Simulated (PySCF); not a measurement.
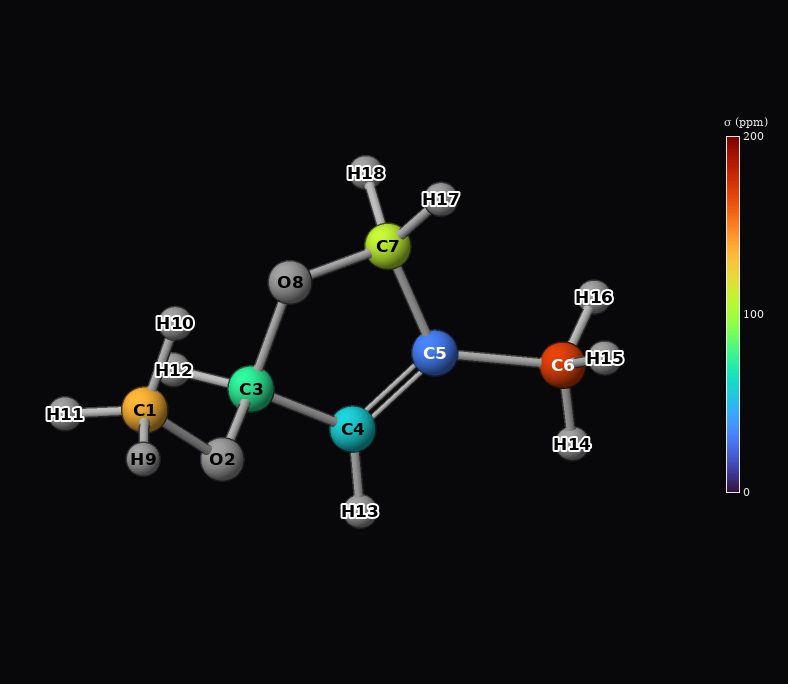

Atoms are coloured by their isotropic NMR shieldings (C only, the others grey). Geometry: a frame of a GFN2-xTB molecular-dynamics simulation, not a minimum. Method: GIAO PBE0/pcSseg-1 NMR shielding, non-relativistic, gas phase (PySCF 2.14.0).

> Which C atom is the most shielded (lowest chemical shift)?

C6 (168.2 ppm).

> Which C atom is the least shielded (highest chemical shift)?

C5 (31.8 ppm).

> How wide is the range of C shifts?

136.4 ppm.

List the isotropic NMR shieldings of the C atoms.

| atom | σ (ppm) |
| --- | --- |
| C1 | 135.5 |
| C3 | 74.9 |
| C4 | 57.5 |
| C5 | 31.8 |
| C6 | 168.2 |
| C7 | 108.7 |

Time and hardware: the PBE0/pcSseg-1 NMR shielding run behind this (18 atoms in its input) took 68 s (wall time) on one thread (processor not recorded).
